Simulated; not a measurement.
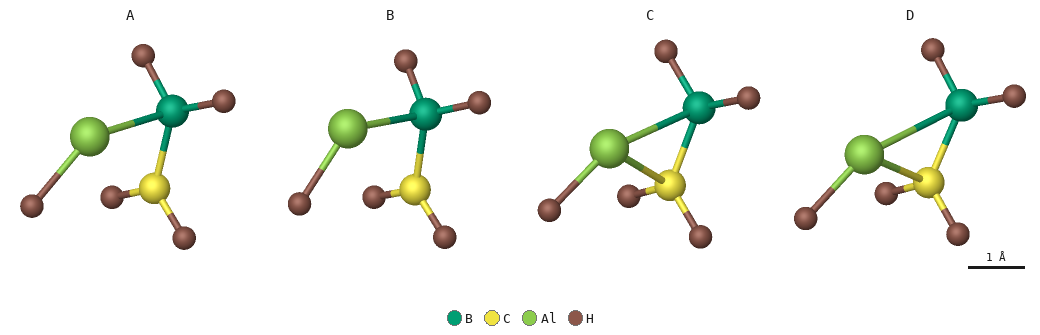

4 geometries from one relaxation of CH₅AlB (multiplicity 2), in shuffled order. A ball-and-stick model, seen from a free direction.

All numbers below come from an electronic-structure code, UKS PBE-D4/def2-SVP. (force threshold 0.03 eV/Å; at most 250 steps)

Put them in the order of the run, from the start to the converged end.

Answer. B, A, C, D. They are steps 0, 1, 3, 8, at +0.964 eV, +0.283 eV, +0.038 eV relative to the last. The atom that moves furthest after the best rigid fit is the Al atom (0.52 Å). By element the largest moves are Al 0.52 Å, B 0.40 Å, H 0.38 Å, C 0.27 Å. Near-neighbour distances that change, for instance: Al–C 2.638 → 2.063 Å, Al–B 2.007 → 2.410 Å, B–H 1.150 → 1.223 Å, C–H 1.060 → 1.110 Å. Among the angles between lasting bonds that change: C–B–Al 96.1° → 58.2°, B–Al–H 122.0° → 153.2°, H–B–H 110.9° → 118.3°. After 8 geometry steps the energy has fallen by 0.964 eV. The largest force component goes from 2.2 to 0.015 eV/Å. Cost: 46 s on 2 threads of AMD EPYC 7571, on a shared host.
